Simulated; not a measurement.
# Where Sr sits on Rh(100)

Sr atoms on one face of a Rh(100) slab of four planes, one for every four atoms of the outermost plane. The atoms were relaxed with RPBE. Deeper planes are drawn paler.

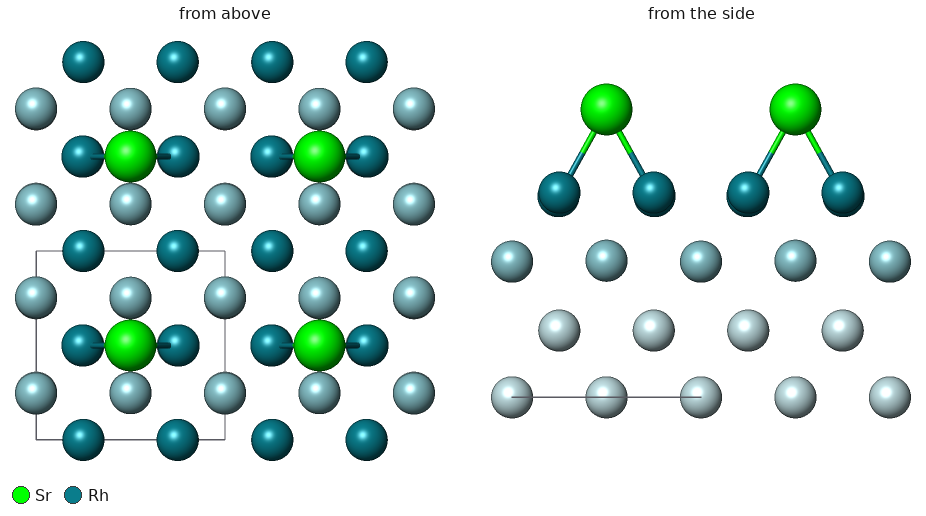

Each Sr sits on a bridge between two atoms, 2.41 Å above the outermost plane of Rh, with Sr–Rh distances of 2.82 Å. Whether another site would be lower in energy isn't told by this run.

The run (relaxation of atoms and DOS, RPBE, SrRh16, 17 atoms, k-mesh 6×6×1, cutoff 420 eV) took 8.2 min on 4 threads of Arm Neoverse V2, shared host.
